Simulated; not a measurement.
# SiC3: what a guessed cell relaxes into, part 2 of 4

Where does this trial cell of SiC3 go when cell and atoms are let free?

DFT PBE, scalar-relativistic, plane waves, PAW. The steps go on from the part before.

### Step 4. A loose first relaxation

Input file input.yaml:

```yaml
crystal:
  lattice:
    - [2.66671698, -3.77130732, 0.0]
    - [2.66671698, 3.77130732, 0.0]
    - [0.0, 0.0, 2.66671698]
  atoms:
    - { symbol: Si, position: [0.5, 0.5, 0.0] }
    - { symbol: C, position: [0.0, 0.0, 0.0] }
    - { symbol: C, position: [0.0, 0.5, 0.5] }
    - { symbol: C, position: [0.5, 0.0, 0.5] }
basis:
  ecutwfc: 420
kpoints:
  mp_grid: { grid: [4, 4, 6] }
hamiltonian:
  xc: pbe
scf:
  occupations: { method: gaussian, width: 0.1 }
  lower_state_search: "off"
output:
  forces: true
  stress: true
  eigenvalues: true
relax:
  adjacent_minimum: "off"
  f_tol: 0.04
  max_steps: 70
  cell: { stress_tol: 0.4 }
```

Run with:

```bash
dft run input.yaml --threads 1 --pin off --max-ram 2560MiB --backend cpu --events-out ev --progress --plain --runs-dir out
```

The log of the run:

```text
Warning: RAYON_NUM_THREADS=1 ignored (pool sized by the plan → 1); use --threads N
Engine: dft, x86_64-unknown-linux-gnu
Pseudopotentials: kind: paw
Pseudopotential: Si, paw, valence charge 4, recommended cutoff 420 eV (normal), Si.paw
Pseudopotential: C, paw, valence charge 4, recommended cutoff 420 eV (normal), C.paw
Functional definition: PBE
  parameter kappa = 0.804
  parameter beta = 0.06672455060314922
  exchange = pbe_x(kappa = kappa, mu = beta*pi^2/3)
  correlation = pbe_c(beta = beta)
Crystal: 4 atoms, lattice volume = 53.638 Å³
Basis set: ecut = 420 eV, 1045 PW (Γ), exchange–correlation on 64×64×36 points (8 copies of the dense FFT grid, shifted against one another)
Bands: 12, of which v1, the nominal top of the filled ones, is band 8 counted from 1 (7 counted from 0)
Symmetry: 8 space group operations
Space group: Cmmm (ITA 65), of the structure as read, at distance tolerance 3.8e-5 Å
k-points: 28 of 96
Non-local potential: Si, projectors of the file, l = 0: 2, l = 1: 2, l = 2: 2
Non-local potential: C, projectors of the file, l = 0: 2, l = 1: 2, l = 2: 1
PAW form: soft (Blöchl's): semilocal exchange-correlation on the pseudo side does not see the compensation charge
PAW one-centre angular grid: Si, 110 points (default); XC on 64 Gauss nodes
PAW one-centre angular grid: C, 110 points (default); XC on 64 Gauss nodes
Initial density: superposition of atomic densities (neutral atoms: chi_scale 0, normalization atom), corrected by the library's trained network
Initial wavefunctions: pseudopotential atomic-orbital guess
Functional: x = pbe(κ = 0.804, μ = 0.2195149727645171), c = pbe(β = 0.06672455060314922)
SCF iter   1: F=—  HF=-1372.972821 eV  |F-HF|=—  |Δ(HF+E_count)|=         —  Δρ=4.65e-3  dr2=6.35e-3  ethr=1.77e-3  ⟨swp⟩=5.6  Hψ=1920  notcnv=0
preconditioner: auto → none  [metal: Δε(μ)=0.043 eV  Ē_g=6.832 eV  σ=0.100 eV  W_gap=0.24  n_scr=6 (ndim 8)  ℏωp=20.3 eV  f_vac=0.000  D(μ)=3.55/eV (n_scr^D=36)  sad-step TF]
SCF iter   2: F=—  HF=-1372.970814 eV  |F-HF|=—  |Δ(HF+E_count)|=   2.01e-3  Δρ=2.58e-3  dr2=2.53e-3  ethr=3.97e-5  ⟨swp⟩=1.5  Hψ=597  notcnv=0
SCF iter   3: F=—  HF=-1372.970846 eV  |F-HF|=—  |Δ(HF+E_count)|=   3.17e-5  Δρ=5.64e-4  dr2=4.17e-4  ethr=1.58e-5  ⟨swp⟩=2.3  Hψ=500  notcnv=0
SCF iter   4: F=—  HF=-1372.970746 eV  |F-HF|=—  |Δ(HF+E_count)|=   9.96e-5  Δρ=1.71e-4  dr2=6.81e-6  ethr=2.60e-6  ⟨swp⟩=2.2  Hψ=490  notcnv=0
SCF iter   5: F=—  HF=-1372.970801 eV  |F-HF|=—  |Δ(HF+E_count)|=   5.49e-5  Δρ=4.19e-5  dr2=4.35e-7  ethr=4.26e-8  ⟨swp⟩=2.7  Hψ=570  notcnv=0
SCF iter   6: F=-1372.970801 eV  HF=-1372.970801 eV  |F-HF|=1.28e-8  |Δ(HF+E_count)|=   3.96e-7  Δρ=6.40e-6  dr2=3.01e-8  ethr=6.25e-10  ⟨swp⟩=5.3  Hψ=1561  notcnv=0
SCF 1 converged in 6 iterations: F = -1372.970801 eV  dr2 = 3.01e-8
relax step   1: F+E_penalty+E_count = -1372.97080131 eV  Δ(F+E_penalty+E_count) = +0.000e0 eV  max|allowed force component| = 3.944e-31 eV/Å  Δτ_max = 0.0000 Å  P = -26.498 GPa  Ω = 53.638 Å³  (6 SCF iters, dr2 threshold 1.00e-7 eV, accepted)
Crystal: 4 atoms, lattice volume = 46.989 Å³
Basis set: ecut = 420 eV, 941 PW (Γ), exchange–correlation on 64×64×36 points (8 copies of the dense FFT grid, shifted against one another)
Initial density: handed on by an earlier stage of this run
Initial wavefunctions: those handed on with the density
iter 1 solved again at ethr=2.42e-4 eV; its pass at ethr=3.10e-3 eV (dr2=3.87e-2 eV) is discarded
SCF iter   1: F=—  HF=-1374.075578 eV  |F-HF|=—  |Δ(HF+E_count)|=         —  Δρ=7.54e-3  dr2=3.87e-2  ethr=2.42e-4  ⟨swp⟩=1.0  Hψ=2631  notcnv=0
preconditioner: auto → none  [metal: Δε(μ)=0.101 eV  Ē_g=7.409 eV  σ=0.100 eV  W_gap=0.47  n_scr=6 (ndim 8)  ℏωp=21.7 eV  f_vac=0.000  D(μ)=2.89/eV (n_scr^D=30)]
SCF iter   2: F=—  HF=-1374.069582 eV  |F-HF|=—  |Δ(HF+E_count)|=   6.00e-3  Δρ=2.66e-3  dr2=3.64e-3  ethr=2.42e-4  ⟨swp⟩=1.0  Hψ=336  notcnv=0
SCF iter   3: F=—  HF=-1374.069110 eV  |F-HF|=—  |Δ(HF+E_count)|=   4.73e-4  Δρ=4.94e-4  dr2=1.58e-4  ethr=2.28e-5  ⟨swp⟩=2.3  Hψ=506  notcnv=0
SCF iter   4: F=—  HF=-1374.069109 eV  |F-HF|=—  |Δ(HF+E_count)|=   6.70e-7  Δρ=1.90e-4  dr2=1.15e-5  ethr=9.87e-7  ⟨swp⟩=2.5  Hψ=523  notcnv=0
iter 5 did not close the SCF: its close was put off for the readings that it lacked (scf_convergence_deferred on its scf_iter line)
SCF iter   5: F=-1374.069114 eV  HF=-1374.069114 eV  |F-HF|=3.11e-7  |Δ(HF+E_count)|=   4.35e-6  Δρ=3.70e-5  dr2=2.70e-7  ethr=7.22e-8  ⟨swp⟩=2.3  Hψ=544  notcnv=0
SCF iter   6: F=-1374.069114 eV  HF=-1374.069114 eV  |F-HF|=3.52e-9  |Δ(HF+E_count)|=   3.43e-7  Δρ=3.66e-6  dr2=2.61e-9  ethr=1.69e-9  ⟨swp⟩=2.1  Hψ=1268  notcnv=0
the search or the solves at the SCF's close seem to have found levels that the self-consistency loop had missed (the run counts 1). By its estimate they hold under 1e-12 electrons; where the run keeps them, the occupations were computed again with them
SCF 2 converged in 6 iterations: F = -1374.069114 eV  dr2 = 2.61e-9
relax step   2: F+E_penalty+E_count = -1374.06911391 eV  Δ(F+E_penalty+E_count) = -1.098e0 eV  max|allowed force component| = 4.336e-30 eV/Å  Δτ_max = 0.0000 Å  P = -24.503 GPa  Ω = 46.989 Å³  energy of the carried Pulay correction = +9.782e-3 eV  (6 SCF iters, dr2 threshold 4.00e-7 eV, accepted)
Crystal: 4 atoms, lattice volume = 41.823 Å³
Basis set: ecut = 420 eV, 811 PW (Γ), exchange–correlation on 64×64×36 points (8 copies of the dense FFT grid, shifted against one another)
iter 1 solved again at ethr=2.28e-4 eV; its pass at ethr=3.10e-3 eV (dr2=3.64e-2 eV) is discarded
SCF iter   1: F=—  HF=-1374.945356 eV  |F-HF|=—  |Δ(HF+E_count)|=         —  Δρ=8.76e-3  dr2=3.63e-2  ethr=2.28e-4  ⟨swp⟩=1.0  Hψ=2610  notcnv=0
preconditioner: auto → none  [metal: Δε(μ)=0.064 eV  Ē_g=7.963 eV  σ=0.100 eV  W_gap=0.33  n_scr=6 (ndim 8)  ℏωp=23.0 eV  f_vac=0.000  D(μ)=1.53/eV (n_scr^D=8)]
SCF iter   2: F=—  HF=-1374.937635 eV  |F-HF|=—  |Δ(HF+E_count)|=   7.72e-3  Δρ=2.84e-3  dr2=3.44e-3  ethr=2.27e-4  ⟨swp⟩=2.1  Hψ=499  notcnv=0
SCF iter   3: F=—  HF=-1374.937037 eV  |F-HF|=—  |Δ(HF+E_count)|=   5.99e-4  Δρ=4.90e-4  dr2=1.39e-4  ethr=2.15e-5  ⟨swp⟩=2.3  Hψ=551  notcnv=0
SCF iter   4: F=—  HF=-1374.937022 eV  |F-HF|=—  |Δ(HF+E_count)|=   1.47e-5  Δρ=1.78e-4  dr2=4.87e-6  ethr=8.67e-7  ⟨swp⟩=2.3  Hψ=509  notcnv=0
iter 5 did not close the SCF: its close was put off for the readings that it lacked (scf_convergence_deferred on its scf_iter line)
SCF iter   5: F=-1374.937027 eV  HF=-1374.937027 eV  |F-HF|=5.82e-8  |Δ(HF+E_count)|=   5.02e-6  Δρ=2.13e-5  dr2=7.74e-8  ethr=3.05e-8  ⟨swp⟩=2.5  Hψ=574  notcnv=0
SCF iter   6: F=-1374.937027 eV  HF=-1374.937027 eV  |F-HF|=2.31e-10  |Δ(HF+E_count)|=   7.60e-8  Δρ=1.87e-6  dr2=1.11e-9  ethr=4.84e-10  ⟨swp⟩=2.0  Hψ=1191  notcnv=0
the search or the solves at the SCF's close seem to have found levels that the self-consistency loop had missed (the run counts 2). By its estimate they hold under 1e-12 electrons; where the run keeps them, the occupations were computed again with them
SCF 3 converged in 6 iterations: F = -1374.937027 eV  dr2 = 1.11e-9
relax step   3: F+E_penalty+E_count = -1374.93702686 eV  Δ(F+E_penalty+E_count) = -8.679e-1 eV  max|allowed force component| = 4.684e-30 eV/Å  Δτ_max = 0.0000 Å  P = -21.751 GPa  Ω = 41.823 Å³  energy of the carried Pulay correction = +1.834e-2 eV  (6 SCF iters, dr2 threshold 4.00e-7 eV, accepted)
[... from here on, the SCF cycles and remarks between the steps are left out ...]
relax step   4: F+E_penalty+E_count = -1375.67884421 eV  Δ(F+E_penalty+E_count) = -7.418e-1 eV  max|allowed force component| = 3.155e-30 eV/Å  Δτ_max = 0.0000 Å  P = -14.883 GPa  Ω = 37.358 Å³  energy of the carried Pulay correction = +2.656e-2 eV  (6 SCF iters, dr2 threshold 4.00e-7 eV, accepted)
relax step   5: F+E_penalty+E_count = -1376.09315150 eV  Δ(F+E_penalty+E_count) = -4.143e-1 eV  max|allowed force component| = 7.889e-31 eV/Å  Δτ_max = 0.0000 Å  P = -5.267 GPa  Ω = 33.806 Å³  energy of the carried Pulay correction = +3.371e-2 eV  (6 SCF iters, dr2 threshold 4.00e-7 eV, accepted)
relax step   6: F+E_penalty+E_count = -1376.52557923 eV  Δ(F+E_penalty+E_count) = -4.324e-1 eV  max|allowed force component| = 1.183e-30 eV/Å  Δτ_max = 0.0000 Å  P = +0.248 GPa  Ω = 31.892 Å³  energy of the carried Pulay correction = +3.787e-2 eV  (6 SCF iters, dr2 threshold 4.00e-7 eV, accepted)
relax step   7: F+E_penalty+E_count = -1376.68196913 eV  Δ(F+E_penalty+E_count) = -1.564e-1 eV  max|allowed force component| = 1.543e-29 eV/Å  Δτ_max = 0.0000 Å  P = +7.073 GPa  Ω = 30.686 Å³  energy of the carried Pulay correction = +4.063e-2 eV  (6 SCF iters, dr2 threshold 4.00e-7 eV, accepted)
relax step   8: F+E_penalty+E_count = -1376.68718638 eV  Δ(F+E_penalty+E_count) = -5.217e-3 eV  max|allowed force component| = 1.183e-30 eV/Å  Δτ_max = 0.0000 Å  P = +7.214 GPa  Ω = 30.672 Å³  energy of the carried Pulay correction = +4.066e-2 eV  (6 SCF iters, dr2 threshold 4.00e-7 eV, accepted)
relax step   9: F+E_penalty+E_count = -1376.76132746 eV  Δ(F+E_penalty+E_count) = -7.414e-2 eV  max|allowed force component| = 1.183e-30 eV/Å  Δτ_max = 0.0000 Å  P = +0.619 GPa  Ω = 31.687 Å³  energy of the carried Pulay correction = +3.841e-2 eV  (6 SCF iters, dr2 threshold 4.00e-7 eV, accepted)
relax step  10: F+E_penalty+E_count = -1376.94469969 eV  Δ(F+E_penalty+E_count) = -1.834e-1 eV  max|allowed force component| = 1.183e-30 eV/Å  Δτ_max = 0.0000 Å  P = -5.668 GPa  Ω = 33.036 Å³  energy of the carried Pulay correction = +3.551e-2 eV  (6 SCF iters, dr2 threshold 4.00e-7 eV, accepted)
relax step  11: F+E_penalty+E_count = -1377.32256452 eV  Δ(F+E_penalty+E_count) = -3.779e-1 eV  max|allowed force component| = 1.183e-30 eV/Å  Δτ_max = 0.0000 Å  P = -6.096 GPa  Ω = 33.952 Å³  energy of the carried Pulay correction = +3.358e-2 eV  (6 SCF iters, dr2 threshold 4.00e-7 eV, accepted)
relax step  12: F+E_penalty+E_count = -1377.30644471 eV  Δ(F+E_penalty+E_count) = +1.612e-2 eV  max|allowed force component| = 1.913e-29 eV/Å  Δτ_max = 0.0000 Å  P = +6.765 GPa  Ω = 33.690 Å³  energy of the carried Pulay correction = +3.409e-2 eV  (7 SCF iters, dr2 threshold 4.00e-7 eV, rejected (line search))
relax step  13: F+E_penalty+E_count = -1377.41847996 eV  Δ(F+E_penalty+E_count) = -9.592e-2 eV  max|allowed force component| = 5.226e-30 eV/Å  Δτ_max = 0.0000 Å  P = +0.268 GPa  Ω = 33.857 Å³  energy of the carried Pulay correction = +3.376e-2 eV  (7 SCF iters, accepted)
relax step  14: F+E_penalty+E_count = -1377.40512576 eV  Δ(F+E_penalty+E_count) = +1.335e-2 eV  max|allowed force component| = 2.368e-30 eV/Å  Δτ_max = 0.0000 Å  P = -3.605 GPa  Ω = 34.911 Å³  energy of the carried Pulay correction = +3.162e-2 eV  (6 SCF iters, dr2 threshold 4.00e-7 eV, rejected (line search))
relax step  15: F+E_penalty+E_count = -1377.42346159 eV  Δ(F+E_penalty+E_count) = -4.982e-3 eV  max|allowed force component| = 9.861e-31 eV/Å  Δτ_max = 0.0000 Å  P = -0.484 GPa  Ω = 33.923 Å³  energy of the carried Pulay correction = +3.365e-2 eV  (6 SCF iters, accepted)
relax step  16: F+E_penalty+E_count = -1377.42379160 eV  Δ(F+E_penalty+E_count) = -3.300e-4 eV  max|allowed force component| = 3.550e-30 eV/Å  Δτ_max = 0.0000 Å  P = +0.224 GPa  Ω = 33.846 Å³  energy of the carried Pulay correction = +3.381e-2 eV  (6 SCF iters, dr2 threshold 4.00e-7 eV, accepted)
relax step  17: F+E_penalty+E_count = -1377.42380520 eV  Δ(F+E_penalty+E_count) = -1.359e-5 eV  max|allowed force component| = 5.146e-30 eV/Å  Δτ_max = 0.0000 Å  P = +0.016 GPa  Ω = 33.865 Å³  energy of the carried Pulay correction = +3.377e-2 eV  (6 SCF iters, dr2 threshold 4.00e-7 eV, accepted)
relax step  18: F+E_penalty+E_count = -1377.43164239 eV  Δ(F+E_penalty+E_count) = -7.837e-3 eV  max|allowed force component| = 3.513e-30 eV/Å  Δτ_max = 0.0000 Å  P = +0.216 GPa  Ω = 33.865 Å³  stress off target by 1.08e0 GPa  SCF on the basis re-selected at this cell (its energy is not comparable with the rows above)  (6 SCF iters)
relax step  19: F+E_penalty+E_count = -1377.43188656 eV  Δ(F+E_penalty+E_count) = -2.442e-4 eV  max|allowed force component| = 4.733e-30 eV/Å  Δτ_max = 0.0000 Å  P = +0.005 GPa  Ω = 33.937 Å³  energy of the carried Pulay correction = -1.777e-4 eV  (6 SCF iters, dr2 threshold 4.00e-7 eV, accepted)
iter 1 solved again at ethr=1.34e-7 eV; its pass at ethr=3.10e-3 eV (dr2=2.15e-5 eV) is discarded
SCF iter   1: F=—  HF=-1377.432068 eV  |F-HF|=—  |Δ(HF+E_count)|=         —  Δρ=1.53e-5  dr2=9.33e-9  ethr=1.34e-7  ⟨swp⟩=3.0  Hψ=3008  notcnv=0
eigensolver tolerance schedule: the retry pair's looser diagonalisation over-reported the residual by 2299.47 of it (diagonalisation noise at 0.11 of the residual, at the tolerance the schedule requests for it); recorded, not acted on — ethr = c·dr2/N_el stays at c = 1.0e-1
preconditioner: auto → none  [insulator: Δε(μ)=0.170 eV  Ē_g=9.641 eV  σ=0.100 eV  W_gap=0.77  n_scr=8 (ndim 8)  ℏωp=25.5 eV  f_vac=0.000  D(μ)=0.62/eV (n_scr^D=0)  ε∞_Penn≈8.0]
SCF iter   2: F=—  HF=-1377.432030 eV  |F-HF|=—  |Δ(HF+E_count)|=   3.77e-5  Δρ=7.75e-6  dr2=2.16e-9  ethr=5.83e-11  ⟨swp⟩=2.1  Hψ=570  notcnv=0
iter 3 did not close the SCF: its close was put off for the readings that it lacked (scf_convergence_deferred on its scf_iter line)
SCF iter   3: F=-1377.432030 eV  HF=-1377.432030 eV  |F-HF|=1.38e-10  |Δ(HF+E_count)|=   1.65e-8  Δρ=8.32e-7  dr2=5.80e-11  ethr=1.35e-11  ⟨swp⟩=2.0  Hψ=560  notcnv=0
iter 4 did not close the SCF: its close was put off for the readings that it lacked (scf_convergence_deferred on its scf_iter line)
SCF iter   4: F=-1377.432030 eV  HF=-1377.432030 eV  |F-HF|=2.27e-12  |Δ(HF+E_count)|=  1.48e-10  Δρ=1.71e-7  dr2=3.44e-12  ethr=1.00e-12  ⟨swp⟩=2.0  Hψ=559  notcnv=0
iter 5 did not close the SCF: its close was put off for the readings that it lacked (scf_convergence_deferred on its scf_iter line)
SCF iter   5: F=-1377.432030 eV  HF=-1377.432030 eV  |F-HF|=2.27e-13  |Δ(HF+E_count)|=  2.50e-12  Δρ=3.71e-8  dr2=1.63e-13  ethr=1.00e-12  ⟨swp⟩=1.0  Hψ=336  notcnv=0
iter 6 did not close the SCF: its close was put off for the readings that it lacked (scf_convergence_deferred on its scf_iter line)
SCF iter   6: F=-1377.432030 eV  HF=-1377.432030 eV  |F-HF|=4.55e-13  |Δ(HF+E_count)|=  2.27e-13  Δρ=4.56e-9  dr2=2.21e-15  ethr=1.00e-12  ⟨swp⟩=1.0  Hψ=336  notcnv=0
SCF iter   7: F=-1377.432030 eV  HF=-1377.432030 eV  |F-HF|=0.00e0  |Δ(HF+E_count)|=  4.55e-13  Δρ=7.50e-10  dr2=1.32e-16  ethr=1.00e-12  ⟨swp⟩=1.0  Hψ=784  notcnv=0
SCF 20 converged in 7 iterations: F = -1377.432030 eV  dr2 = 1.32e-16
relax step  20: F+E_penalty+E_count = -1377.43203030 eV  Δ(F+E_penalty+E_count) = -1.437e-4 eV  max|allowed force component| = 1.578e-30 eV/Å  Δτ_max = 0.0000 Å  P = +0.014 GPa  Ω = 33.937 Å³  stress off target by 7.47e-2 GPa  SCF on the basis re-selected at this cell (its energy is not comparable with the rows above)  (7 SCF iters)
basis re-selected at this cell: Δ(F+E_penalty+E_count) = -1.437e-4 eV, ΔP = +0.009 GPa vs the last step (what re-selecting the basis moved, of the pressure what is left beyond the Pulay correction that the steps carried, after the strain that the cell walked since its last selection, with what the two solves' SCF thresholds leave and, on support functions, any second-order correction that the steps lacked; it is no measure of the basis error at this ecutwfc). This SCF's stress stands 7.47e-2 GPa from its target on what of the cell is left free (relax.cell.stress_tol is 4.00e-1 GPa) and its largest allowed force component is 1.58e-30 eV/Å (relax.f_tol is 4.00e-2 eV/Å): within both
SCF converged after 7 iterations
Free energy (F): -1377.432030 eV
Harris-Foulkes:  -1377.432030 eV  (|F-HF|=0.00e0)
Internal energy: -1377.428921 eV  (E = F + TS)
E sigma→0 (E₀):  -1377.430476 eV
Entropy (-TS):   -0.003109 eV (-0.777 meV/atom)
Fermi energy:    11.273450 eV
--- Per-component energies (eV) ---
  E_band       = 64.357141
  E_kinetic    = 290.121676
  E_local      = -174.987852  (includes V_loc(G=0)·N_el)
  E_nonlocal   = 108.154654
  E_hartree    = 40.257526
  E_xc         = -197.249009
  E_vxc        = -222.808008  (∫ρ·V_xc dr)
  E_paw        = -805.744633  (= ΣΔE_a)
  E_vpaw       = -16.638396  (= ΣTr[D̂ρ^β])
  E_aug_tail   = 0.000015  (compensation charges beyond the density's cutoff)
  E_ewald      = -637.981298
  E_smearing   = -0.003109  (= −TS)
  E_closure    = 0.000000  (closes the sum)
  Σ components = -1377.432030   (vs F -1377.432030, Δ=0.00e0)
--- Forces (eV/Å), atoms counted from 1 ---
  atom   1  Si     0.00000000     0.00000000     0.00000000
  atom   2  C     -0.00000000     0.00000000     0.00000000
  atom   3  C      0.00000000    -0.00000000     0.00000000
  atom   4  C     -0.00000000    -0.00000000     0.00000000
  max |Σ_I F_I| component: 6.31e-30 eV/Å
--- Stress (GPa, compression-positive) ---
       -0.002020       0.000000       0.000000
        0.000000      -0.031155       0.000000
        0.000000       0.000000       0.074736
  P = ⅓ Tr σ = 0.0139 GPa (0.139 kbar)
--- Band table (eV; the first three rows and the last of 28) ---
  k-point 0: bands = ["-6.8331", "3.1120", "4.0971", "4.2717", "5.7979", "5.9803", "6.2188", "10.1997", "14.1125", "14.3868", "14.4143", "14.4781"]
  k-point 1: bands = ["-6.4635", "1.4532", "4.2939", "4.5339", "6.2350", "6.5706", "6.5937", "10.7256", "13.2249", "13.4166", "13.4688", "13.6024"]
  k-point 2: bands = ["-5.3693", "-1.1849", "4.7437", "5.1886", "6.9032", "7.5947", "7.6696", "11.4408", "11.4602", "11.5524", "11.5656", "12.5628"]
  k-point 27: bands = ["-1.9248", "-1.1357", "1.9500", "1.9661", "4.1081", "4.1672", "5.8626", "9.4216", "14.2852", "14.6666", "15.2022", "15.2463"]
--- Relaxed structure (18 steps of the walk, 16 accepted, 2 SCFs on fresh bases) ---
  F+E_penalty+E_count = -1377.43203030 eV   max|allowed force component| = 1.578e-30 eV/Å   (the final SCF, on the basis selected at the relaxed cell)
  cell:  # Å, volume = 33.9366 Å³
    - [1.8360045490225252, -3.00717473047513, 0.0]
    - [1.8360045490225252, 3.00717473047513, 0.0]
    - [0.0, 0.0, 3.073304294603175]
  atoms:
    - { symbol: Si, position: [0.5000000000000001, 0.5000000000000001, 0.0] }
    - { symbol: C, position: [-2.0322472498622512e-35, -2.4950809102028674e-38, 0.0] }
    - { symbol: C, position: [5.551115123125783e-17, 0.5, 0.5] }
    - { symbol: C, position: [0.5, 5.551115123125783e-17, 0.5] }
```

It took 9.4 s on 1 thread of AMD EPYC 9B45 (Zen 5), shared host; peak memory 0.36 GiB.

Step by step:

| step | energy from step 1 (eV/cell) | largest force component (eV/Å) | pressure (GPa) | volume (Å³) |
| --- | --- | --- | --- | --- |
| 1 | 0.0000 | 0.0000 | -26.50 | 53.64 |
| 2 | -1.0983 | 0.0000 | -24.50 | 46.99 |
| 3 | -1.9662 | 0.0000 | -21.75 | 41.82 |
| 4 | -2.7080 | 0.0000 | -14.88 | 37.36 |
| 5 | -3.1224 | 0.0000 | -5.27 | 33.81 |
| 6 | -3.5548 | 0.0000 | 0.25 | 31.89 |
| 7 | -3.7112 | 0.0000 | 7.07 | 30.69 |
| 8 | -3.7164 | 0.0000 | 7.21 | 30.67 |
| 9 | -3.7905 | 0.0000 | 0.62 | 31.69 |
| 10 | -3.9739 | 0.0000 | -5.67 | 33.04 |
| 11 | -4.3518 | 0.0000 | -6.10 | 33.95 |
| 12 | -4.3356 | 0.0000 | 6.77 | 33.69 |
| 13 | -4.4477 | 0.0000 | 0.27 | 33.86 |
| 14 | -4.4343 | 0.0000 | -3.60 | 34.91 |
| 15 | -4.4527 | 0.0000 | -0.48 | 33.92 |
| 16 | -4.4530 | 0.0000 | 0.22 | 33.85 |
| 17 | -4.4530 | 0.0000 | 0.02 | 33.86 |
| 18 | -4.4608 | 0.0000 | 0.22 | 33.86 |
| 19 | -4.4611 | 0.0000 | 0.00 | 33.94 |
| 20 | -4.4612 | 0.0000 | 0.01 | 33.94 |

Step 1 is the start. Steps 18, 20 each repeat the geometry before them on a plane-wave basis chosen anew, so the energy can jump there without any move. Steps 12, 14 were tried and not accepted.

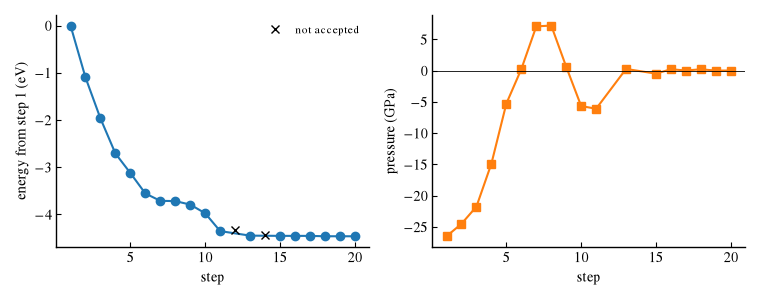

Energy and pressure along the relaxation.

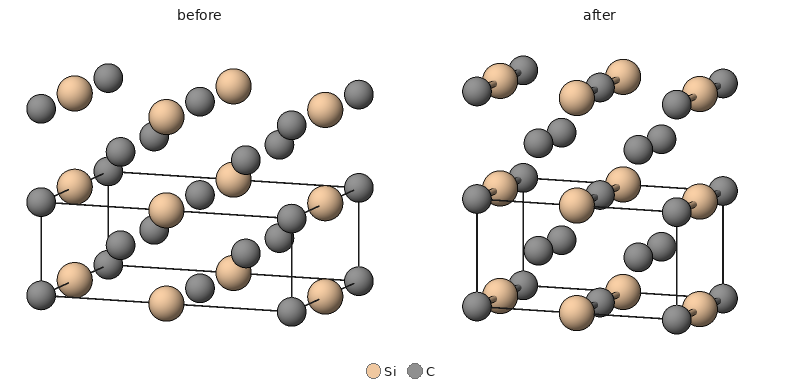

The structure before (left) and after (right) the relaxation, drawn at the same scale.

Lengths and angles in the start's conventional setting:

|  | before | after | change |
| --- | --- | --- | --- |
| a (Å) | 5.333 | 3.672 | -31.2 % |
| b (Å) | 7.543 | 6.014 | -20.3 % |
| c (Å) | 2.667 | 3.073 | +15.2 % |
| volume (Å³/atom) | 13.41 | 8.48 | -36.7 % |
| shortest distance (Å) | 2.667 | 1.836 | -31.2 % |
| space group (0.01 Å) | Cmmm | Cmmm | same |

Forces and stress were held to the start's 8 operations: a distortion of lower symmetry was not tested.

### Step 5. Coarse relaxation, continued

The end of the coarse run is made exact in the group found at a tolerance of 0.06 Å and reduced to its primitive cell.

input.yaml: that of step 4 with these lines changed.

```diff
@@ -2,5 +2,5 @@
   lattice:
-    - [2.66671698, -3.77130732, 0.0]
-    - [2.66671698, 3.77130732, 0.0]
-    - [0.0, 0.0, 2.66671698]
+    - [1.836004549, -3.0071747305, 0.0]
+    - [1.836004549, 3.0071747305, 0.0]
+    - [0.0, 0.0, 3.0733042946]
   atoms:
@@ -13,3 +13,3 @@
 kpoints:
-  mp_grid: { grid: [4, 4, 6] }
+  mp_grid: { grid: [6, 6, 6] }
 hamiltonian:
```

Run with:

```bash
dft run input.yaml --threads 1 --pin off --max-ram 2560MiB --backend cpu --events-out ev --progress --plain --runs-dir out
```

The log of the run, shortened:

```text
[...]
relax step  17: F+E_penalty+E_count = -1377.56530951 eV  Δ(F+E_penalty+E_count) = +8.516e-5 eV  max|allowed force component| = 1.184e-30 eV/Å  Δτ_max = 0.0000 Å  P = -0.076 GPa  Ω = 39.161 Å³  stress off target by 1.59e-1 GPa  SCF on the basis re-selected at this cell (its energy is not [...]
SCF converged after 7 iterations
Free energy (F): -1377.565310 eV
[...]
E sigma→0 (E₀):  -1377.563890 eV
[...]
    - [1.682299326406528, -3.2052558155810194, -4.130396664149631e-17]
    - [1.682299326406528, 3.2052558155810194, 4.130396664149637e-17]
    - [5.411468082761834e-32, 4.221226547824167e-17, 3.6312958607477404]
  atoms:
    - { symbol: Si, position: [0.5, 0.5, 4.3071033640327746e-34] }
    - { symbol: C, position: [-9.241777776842051e-35, -6.206074850804218e-35, 1.529942027397299e-38] }
    - { symbol: C, position: [3.2924256211504384e-18, 0.5, 0.5] }
    - { symbol: C, position: [0.5, -3.2924256211504546e-18, 0.5] }
```

It took 9.6 s on 1 thread of AMD EPYC 9B45 (Zen 5), shared host; peak memory 0.37 GiB.

(Part 2 of 4 ends here.)
